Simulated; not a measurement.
# Geometry relaxation, with input and output: KCmS$_{2}$ (part 1 of 2)

System: KCmS$_{2}$ (4 atoms in the cell).
Method: DFT PBE, scalar-relativistic, plane waves, PAW, spin-polarised.

The structure was built on a prototype by a generator; it need not be a known phase. It belongs to a series of runs on one base structure; here: volume 29.407 Å³/atom. Figures and captions count atoms from 1; the log counts them from 0 in places.

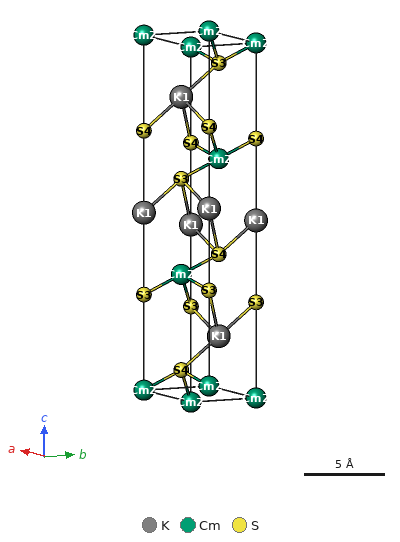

Figure 1. The starting structure (ball-and-stick view of the cell 3 times as large as that of the calculation, set on its symmetry axes, seen at an oblique angle; atoms are numbered from 1 in the order of the input). Near neighbours in the crystal (not all of them lie inside the picture): K has 6 S at 3.39 Å; Cm has 6 S at 2.84 Å; S has 3 Cm at 2.84 Å and 3 K at 3.39 Å.

**Input**
```yaml
crystal:
  lattice:
    - [2.1062420053, 1.2160393887, 7.6541933077]
    - [-2.1062420053, 1.2160393887, 7.6541933077]
    - [0.0, -2.4320787775, 7.6541933077]
  atoms:
    - { symbol: K, position: [0.5, 0.5, 0.5] }
    - { symbol: Cm, position: [0.0, 0.0, 0.0], spin: 7.35 }
    - { symbol: S, position: [0.2692877325, 0.2692877325, 0.2692877325] }
    - { symbol: S, position: [0.7307122675, 0.7307122675, 0.7307122675] }
basis:
  ecutwfc: 420
  ecutrho_ratio: 4
kpoints:
  mp_grid: { grid: [6, 6, 6] }
hamiltonian:
  xc: pbe
scf:
  occupations: { method: gaussian, width: 0.05 }
output:
  forces: true
  stress: true
  eigenvalues: true
  populations: true
magnetization:
  spin_polarized: true
relax:
  f_tol: 0.04
  max_steps: 40
  cell: { stress_tol: 0.4, fix: [volume] }
```

Launch command:
```bash
dft run input.yaml --threads 2 --pin off --max-ram 3072MiB --backend cpu --events-out ev --progress --plain --runs-dir out
```

**Output**
```
basis.fft_grid_basis auto: the FFT boxes are laid along the combinations [[1, 0, -1], [0, 1, -1], [0, 0, 1]] of the cell's own vectors, 4.212, 4.212 and 8.031 Å long. The dense box has 30×30×54 points. Along the cell's own vectors, as sized, it would have 54×54×54, 3.24 times as many. Of the 12 symmetry operations that the crystal satisfies within crystal.symmetry.tolerance (time reversal apart; of a slab, those that keep its plane) the dense box along the cell's own vectors carries 12, and the one as laid loses 8 of those. basis.fft_grid_basis: typed keeps the cell's own vectors: state it where this run's energies or levels are differenced outside the engine with another run's, or held beside a run that keeps those vectors.
Cm: projections on atomic orbitals take those of the free atom [Xe 4f14 5d10] 5f7 6s2 6p6 6d1 7s2, of charge +0.00 (hamiltonian.pseudopotentials.projection_atoms); the dataset's partial waves leave at most 1.5e-4 of an orbital's norm unspanned inside its sphere
Engine: dft, aarch64-unknown-linux-gnu
Pseudopotentials: kind: paw
Pseudopotential: K, paw, valence charge 9, recommended cutoff 420 eV (normal), K.paw
Pseudopotential: Cm, paw, valence charge 18, recommended cutoff 420 eV (normal), Cm.paw
Pseudopotential: S, paw, valence charge 6, recommended cutoff 420 eV (normal), S.paw
Functional definition: PBE
  parameter kappa = 0.804
  parameter beta = 0.06672455060314922
  exchange = pbe_x(kappa = kappa, mu = beta*pi^2/3)
  correlation = pbe_c(beta = beta)
Crystal: 4 atoms, lattice volume = 117.627 Å³
Basis set: ecut = 420 eV, 2275 PW (Γ), FFT grids on a1−a3, a2−a3, a3, exchange–correlation on 60×60×108 points (8 copies of the dense FFT grid, shifted against one another)
Bands: 28, of which v1, the nominal top of the filled ones, is band 20 counted from 1 (19 counted from 0)
Symmetry: 12 space group operations
Space group: R-3m (ITA 166), of the structure as read, at distance tolerance 4.9e-5 Å
Magnetic group: BNS 166.97 (UNI 1327), of the structure as read, at distance tolerance 4.9e-5 Å
k-points: 32 of 216
Non-local potential: K, projectors of the file, l = 0: 3, l = 1: 2, l = 2: 2
Non-local potential: Cm, projectors of the file, l = 0: 3, l = 1: 2, l = 2: 2, l = 3: 3
Non-local potential: S, projectors of the file, l = 0: 2, l = 1: 2, l = 2: 2
PAW form: soft (Blöchl's): semilocal exchange-correlation on the pseudo side does not see the compensation charge
PAW one-centre angular grid: K, 110 points (default); XC on 64 Gauss nodes
PAW one-centre angular grid: Cm, 590 points (default); XC on 64 Gauss nodes
PAW one-centre angular grid: S, 110 points (default); XC on 64 Gauss nodes
Initial density: superposition of atomic densities (chi_scale 0.1, normalization cell, long waves kept (reshape's long-wave potential 0.10 eV rms))
Starting moments: Σ|m| = 7.35 μB on 1 of 4 sites
Initial wavefunctions: pseudopotential atomic-orbital guess
Functional: x = pbe(κ = 0.804, μ = 0.2195149727645171), c = pbe(β = 0.06672455060314922)
SCF iter   1: F=—  HF=-19543.492497 eV  |F-HF|=—  |Δ(HF+E_count)|=         —  Δρ=1.90e-2 (↑1.90e-2 ↓1.28e-2)  dr2=1.22e0  dr2_m=4.92e-2  M=7.000 μB ∫|m|=7.046 μB  β_m=0.30  ethr=3.10e-3  ⟨swp⟩=6.6  Hψ=8303  notcnv=0
Mixer restart at iter 1: flushing history
preconditioner: auto → Resta (q_TF=auto, 2.270 Å⁻¹)  ε∞=4.6  [insulator: Δε(μ)=1.437 eV  Ē_g=10.246 eV  σ=0.050 eV  W_gap=1.00  n_scr=28 (ndim 8)  ℏωp=19.4 eV  f_vac=0.000  D(μ)=0.00/eV (n_scr^D=0)  ε∞_Penn≈4.6]
spin=Collinear: Resta preconditioning applied to the charge; magnetization (m = ρ↑ − ρ↓) channel mixes plain (no charge-response kernel on spin).
SCF iter   2: F=—  HF=-19543.334299 eV  |F-HF|=—  |Δ(HF+E_count)|=   1.58e-1  Δρ=1.12e-2 (↑1.12e-2 ↓9.12e-3)  dr2=5.17e-1  dr2_m=1.52e-2  M=7.000 μB ∫|m|=7.041 μB  β_m=0.52  ethr=3.10e-3  ⟨swp⟩=2.1  Hψ=2834  notcnv=0  defer=128
SCF iter   3: F=—  HF=-19543.271099 eV  |F-HF|=—  |Δ(HF+E_count)|=   6.32e-2  Δρ=3.10e-3 (↑3.03e-3 ↓3.10e-3)  dr2=5.25e-2  dr2_m=4.83e-4  M=7.000 μB ∫|m|=7.031 μB  β_m=0.69  ethr=1.33e-3  ⟨swp⟩=2.1  Hψ=3374  notcnv=0  defer=128
SCF iter   4: F=—  HF=-19543.286967 eV  |F-HF|=—  |Δ(HF+E_count)|=   1.59e-2  Δρ=9.19e-4 (↑9.19e-4 ↓8.05e-4)  dr2=4.43e-3  dr2_m=1.79e-5  M=7.000 μB ∫|m|=7.031 μB  β_m=0.84  ethr=1.35e-4  ⟨swp⟩=2.2  Hψ=3394  notcnv=0  defer=128
SCF iter   5: F=—  HF=-19543.291733 eV  |F-HF|=—  |Δ(HF+E_count)|=   4.77e-3  Δρ=1.93e-4 (↑1.93e-4 ↓1.67e-4)  dr2=2.14e-4  dr2_m=5.38e-6  M=7.000 μB ∫|m|=7.032 μB  β_m=0.92  ethr=1.14e-5  ⟨swp⟩=2.1  Hψ=3114  notcnv=0  defer=128
SCF iter   6: F=—  HF=-19543.292220 eV  |F-HF|=—  |Δ(HF+E_count)|=   4.88e-4  Δρ=8.59e-5 (↑8.59e-5 ↓6.10e-5)  dr2=3.66e-5  dr2_m=5.82e-7  M=7.000 μB ∫|m|=7.033 μB  β_m=0.96  ethr=5.48e-7  ⟨swp⟩=2.0  Hψ=2856  notcnv=0  defer=128
SCF iter   7: F=—  HF=-19543.292281 eV  |F-HF|=—  |Δ(HF+E_count)|=   6.02e-5  Δρ=2.97e-5 (↑2.97e-5 ↓2.18e-5)  dr2=4.21e-6  dr2_m=2.23e-7  M=7.000 μB ∫|m|=7.033 μB  β_m=0.95  ethr=9.39e-8  ⟨swp⟩=2.0  Hψ=2795  notcnv=0  defer=128
SCF iter   8: F=—  HF=-19543.292283 eV  |F-HF|=—  |Δ(HF+E_count)|=   2.37e-6  Δρ=9.33e-6 (↑9.33e-6 ↓7.01e-6)  dr2=5.02e-7  dr2_m=3.07e-9  M=7.000 μB ∫|m|=7.033 μB  β_m=0.98  ethr=1.08e-8  ⟨swp⟩=2.0  Hψ=2560  notcnv=0  defer=128
SCF iter   9: F=-19543.292283 eV  HF=-19543.292283 eV  |F-HF|=1.78e-8  |Δ(HF+E_count)|=   4.21e-7  Δρ=3.23e-6 (↑3.23e-6 ↓1.60e-6)  dr2=2.50e-8  dr2_m=2.59e-9  M=7.000 μB ∫|m|=7.033 μB  ethr=2.56e-10  ⟨swp⟩=8.7  Hψ=8548  notcnv=0
SCF 1 converged in 9 iterations: F = -19543.292283 eV  dr2 = 2.50e-8
  greatest PAW one-centre occupation: 0.994 electrons in one spin orbital (limit 2), on the Cm atom at site 1 (counted from 0), in its partial waves of l = 0
relax step   1: F+E_penalty+E_count = -19543.29228347 eV  Δ(F+E_penalty+E_count) = +0.000e0 eV  max|allowed force component| = 2.540e-1 eV/Å  Δτ_max = 0.0000 Å  P = -1.825 GPa  Ω = 117.627 Å³  fix = [volume]  reactions: volume -1.825 GPa  (9 SCF iters, dr2 threshold 1.00e-7 eV, accepted)
Initial density: handed on by an earlier stage of this run
Starting moments: Σ|m| = 7.35 μB on 1 of 4 sites; this step starts from the density that it was given
Initial wavefunctions: those handed on with the density
iter 1 solved again at ethr=1.40e-5 eV; its pass at ethr=3.10e-3 eV (dr2=5.45e-3 eV) is discarded
SCF iter   1: F=—  HF=-19543.298615 eV  |F-HF|=—  |Δ(HF+E_count)|=         —  Δρ=8.99e-4 (↑8.99e-4 ↓8.40e-4)  dr2=5.58e-3  dr2_m=2.01e-4  M=7.000 μB ∫|m|=7.037 μB  β_m=0.65  ethr=1.40e-5  ⟨swp⟩=2.1  Hψ=9072  notcnv=0
preconditioner: auto → Resta (q_TF=auto, 2.270 Å⁻¹)  ε∞=4.7  [insulator: Δε(μ)=1.606 eV  Ē_g=10.129 eV  σ=0.050 eV  W_gap=1.00  n_scr=28 (ndim 8)  ℏωp=19.4 eV  f_vac=0.065  D(μ)=0.00/eV (n_scr^D=0)  ε∞_Penn≈4.7]
spin=Collinear: Resta preconditioning applied to the charge; magnetization (m = ρ↑ − ρ↓) channel mixes plain (no charge-response kernel on spin).
SCF iter   2: F=—  HF=-19543.297696 eV  |F-HF|=—  |Δ(HF+E_count)|=   9.19e-4  Δρ=4.30e-4 (↑4.30e-4 ↓3.58e-4)  dr2=9.58e-4  dr2_m=4.11e-5  M=7.000 μB ∫|m|=7.038 μB  β_m=0.65  ethr=1.40e-5  ⟨swp⟩=2.0  Hψ=2098  notcnv=0
SCF iter   3: F=—  HF=-19543.297470 eV  |F-HF|=—  |Δ(HF+E_count)|=   2.26e-4  Δρ=8.39e-5 (↑8.39e-5 ↓6.89e-5)  dr2=3.28e-5  dr2_m=1.79e-6  M=7.000 μB ∫|m|=7.038 μB  β_m=0.67  ethr=2.46e-6  ⟨swp⟩=2.1  Hψ=2320  notcnv=0
SCF iter   4: F=—  HF=-19543.297469 eV  |F-HF|=—  |Δ(HF+E_count)|=   1.57e-6  Δρ=4.34e-5 (↑3.29e-5 ↓4.34e-5)  dr2=7.52e-6  dr2_m=2.96e-7  M=7.000 μB ∫|m|=7.038 μB  β_m=0.81  ethr=8.42e-8  ⟨swp⟩=2.2  Hψ=2681  notcnv=0
SCF iter   5: F=—  HF=-19543.297474 eV  |F-HF|=—  |Δ(HF+E_count)|=   5.12e-6  Δρ=1.55e-5 (↑1.55e-5 ↓1.11e-5)  dr2=4.50e-7  dr2_m=1.17e-7  M=7.000 μB ∫|m|=7.038 μB  β_m=0.85  ethr=1.93e-8  ⟨swp⟩=2.4  Hψ=2894  notcnv=0
iter 6 did not close the SCF: its close was put off until two iterations running show no level that it waits for move by more than its bar (scf_convergence_deferred on its scf_iter line)
SCF iter   6: F=-19543.297474 eV  HF=-19543.297474 eV  |F-HF|=3.26e-8  |Δ(HF+E_count)|=   2.99e-7  Δρ=3.11e-6 (↑3.11e-6 ↓2.93e-6)  dr2=5.04e-8  dr2_m=1.62e-9  M=7.000 μB ∫|m|=7.038 μB  β_m=0.92  ethr=1.03e-9  ⟨swp⟩=3.1  Hψ=7225  notcnv=0
iter 7 did not close the SCF: its close was put off until two iterations running show no level that it waits for move by more than its bar (scf_convergence_deferred on its scf_iter line)
SCF iter   7: F=-19543.297474 eV  HF=-19543.297474 eV  |F-HF|=4.31e-9  |Δ(HF+E_count)|=   5.07e-8  Δρ=1.17e-6 (↑7.83e-7 ↓1.17e-6)  dr2=6.97e-9  dr2_m=8.63e-11  M=7.000 μB ∫|m|=7.038 μB  β_m=0.96  ethr=1.29e-10  ⟨swp⟩=1.5  Hψ=4876  notcnv=0
SCF iter   8: F=-19543.297474 eV  HF=-19543.297474 eV  |F-HF|=3.09e-10  |Δ(HF+E_count)|=   7.77e-9  Δρ=2.46e-7 (↑2.46e-7 ↓2.39e-7)  dr2=2.67e-10  dr2_m=2.77e-11  M=7.000 μB ∫|m|=7.038 μB  ethr=1.79e-11  ⟨swp⟩=1.0  Hψ=4764  notcnv=0
SCF 2 converged in 8 iterations: F = -19543.297474 eV  dr2 = 2.67e-10
relax step   2: F+E_penalty+E_count = -19543.29747402 eV  Δ(F+E_penalty+E_count) = -5.191e-3 eV  max|allowed force component| = 1.753e-1 eV/Å  Δτ_max = 0.0658 Å  P = -2.704 GPa  Ω = 117.627 Å³  energy of the carried Pulay correction = +8.229e-18 eV  fix = [volume]  reactions: volume -2.704 GPa  (8 SCF iters, dr2 threshold 4.00e-7 eV, accepted)
iter 1 solved again at ethr=1.70e-6 eV; its pass at ethr=3.10e-3 eV (dr2=6.64e-4 eV) is discarded
SCF iter   1: F=—  HF=-19543.303124 eV  |F-HF|=—  |Δ(HF+E_count)|=         —  Δρ=5.58e-4 (↑5.58e-4 ↓5.41e-4)  dr2=6.93e-4  dr2_m=2.03e-4  M=7.000 μB ∫|m|=7.036 μB  β_m=0.65  ethr=1.70e-6  ⟨swp⟩=2.0  Hψ=11074  notcnv=0
preconditioner: auto → Resta (q_TF=auto, 2.270 Å⁻¹)  ε∞=4.7  [insulator: Δε(μ)=1.613 eV  Ē_g=10.128 eV  σ=0.050 eV  W_gap=1.00  n_scr=28 (ndim 8)  ℏωp=19.4 eV  f_vac=0.066  D(μ)=0.00/eV (n_scr^D=0)  ε∞_Penn≈4.7]
spin=Collinear: Resta preconditioning applied to the charge; magnetization (m = ρ↑ − ρ↓) channel mixes plain (no charge-response kernel on spin).
SCF iter   2: F=—  HF=-19543.303223 eV  |F-HF|=—  |Δ(HF+E_count)|=   9.90e-5  Δρ=2.41e-4 (↑2.41e-4 ↓2.22e-4)  dr2=1.58e-4  dr2_m=3.25e-5  M=7.000 μB ∫|m|=7.036 μB  β_m=0.65  ethr=1.70e-6  ⟨swp⟩=2.2  Hψ=2325  notcnv=0
SCF iter   3: F=—  HF=-19543.303245 eV  |F-HF|=—  |Δ(HF+E_count)|=   2.22e-5  Δρ=3.82e-5 (↑3.82e-5 ↓3.09e-5)  dr2=5.93e-6  dr2_m=2.32e-7  M=7.000 μB ∫|m|=7.035 μB  β_m=0.72  ethr=4.05e-7  ⟨swp⟩=2.1  Hψ=2648  notcnv=0
SCF iter   4: F=—  HF=-19543.303248 eV  |F-HF|=—  |Δ(HF+E_count)|=   2.36e-6  Δρ=1.63e-5 (↑1.63e-5 ↓1.47e-5)  dr2=1.22e-6  dr2_m=4.05e-8  M=7.000 μB ∫|m|=7.035 μB  β_m=0.78  ethr=1.52e-8  ⟨swp⟩=2.0  Hψ=2861  notcnv=0
SCF iter   5: F=-19543.303249 eV  HF=-19543.303249 eV  |F-HF|=9.77e-8  |Δ(HF+E_count)|=   9.39e-7  Δρ=4.11e-6 (↑4.11e-6 ↓3.68e-6)  dr2=8.50e-8  dr2_m=4.31e-9  M=7.000 μB ∫|m|=7.035 μB  ethr=1.03e-9  ⟨swp⟩=3.5  Hψ=7119  notcnv=0
SCF 3 converged in 5 iterations: F = -19543.303249 eV  dr2 = 8.50e-8
relax step   3: F+E_penalty+E_count = -19543.30324879 eV  Δ(F+E_penalty+E_count) = -5.775e-3 eV  max|allowed force component| = 5.023e-4 eV/Å  Δτ_max = 0.0260 Å  P = -2.405 GPa  Ω = 117.627 Å³  fix = [volume]  reactions: volume -2.405 GPa  (5 SCF iters, dr2 threshold 4.00e-7 eV, accepted)
Initial wavefunctions: pseudopotential atomic-orbital guess (no wavefunctions were taken with the density)
iter 1 solved again at ethr=3.95e-8 eV; its pass at ethr=3.10e-3 eV (dr2=1.54e-5 eV) is discarded
SCF iter   1: F=—  HF=-19543.303263 eV  |F-HF|=—  |Δ(HF+E_count)|=         —  Δρ=8.66e-6 (↑8.66e-6 ↓6.05e-6)  dr2=9.19e-8  dr2_m=3.64e-8  M=7.000 μB ∫|m|=7.035 μB  β_m=0.65  ethr=3.95e-8  ⟨swp⟩=3.6  Hψ=13977  notcnv=0
preconditioner: auto → Resta (q_TF=auto, 2.270 Å⁻¹)  ε∞=4.7  [insulator: Δε(μ)=1.616 eV  Ē_g=10.131 eV  σ=0.050 eV  W_gap=1.00  n_scr=28 (ndim 8)  ℏωp=19.4 eV  f_vac=0.066  D(μ)=0.00/eV (n_scr^D=0)  ε∞_Penn≈4.7]
spin=Collinear: Resta preconditioning applied to the charge; magnetization (m = ρ↑ − ρ↓) channel mixes plain (no charge-response kernel on spin).
SCF iter   2: F=—  HF=-19543.303262 eV  |F-HF|=—  |Δ(HF+E_count)|=   4.06e-7  Δρ=3.64e-6 (↑3.64e-6 ↓3.12e-6)  dr2=3.48e-8  dr2_m=6.40e-9  M=7.000 μB ∫|m|=7.035 μB  β_m=0.65  ethr=2.36e-10  ⟨swp⟩=2.2  Hψ=2910  notcnv=0
SCF iter   3: F=—  HF=-19543.303262 eV  |F-HF|=—  |Δ(HF+E_count)|=   8.69e-8  Δρ=8.69e-7 (↑8.69e-7 ↓7.50e-7)  dr2=4.73e-9  dr2_m=5.56e-11  M=7.000 μB ∫|m|=7.035 μB  β_m=0.69  ethr=8.92e-11  ⟨swp⟩=2.0  Hψ=2791  notcnv=0
SCF iter   4: F=-19543.303262 eV  HF=-19543.303262 eV  |F-HF|=1.77e-9  |Δ(HF+E_count)|=   5.09e-9  Δρ=5.00e-7 (↑5.00e-7 ↓3.62e-7)  dr2=8.02e-10  dr2_m=7.87e-11  M=7.000 μB ∫|m|=7.035 μB  ethr=6.56e-12  ⟨swp⟩=2.8  Hψ=6570  notcnv=0
SCF 4 converged in 4 iterations: F = -19543.303262 eV  dr2 = 8.02e-10
relax step   4: F+E_penalty+E_count = -19543.30326238 eV  Δ(F+E_penalty+E_count) = -1.359e-5 eV  max|allowed force component| = 4.803e-4 eV/Å  Δτ_max = 0.0000 Å  P = -2.405 GPa  Ω = 117.627 Å³  fix = [volume]  reactions: volume -2.405 GPa  stress off target by 1.18e-2 GPa on what of the cell is left free  SCF on the basis re-selected at this cell (its energy is not comparable with the rows above)  (4 SCF iters)
```

A run of the PBE fixed-volume relaxation behind this (4 atoms in its input) took 28 s (wall time) on 2 threads of Arm Neoverse V1, with a peak memory of 0.52 GiB. The host was shared, and the program was a development build.
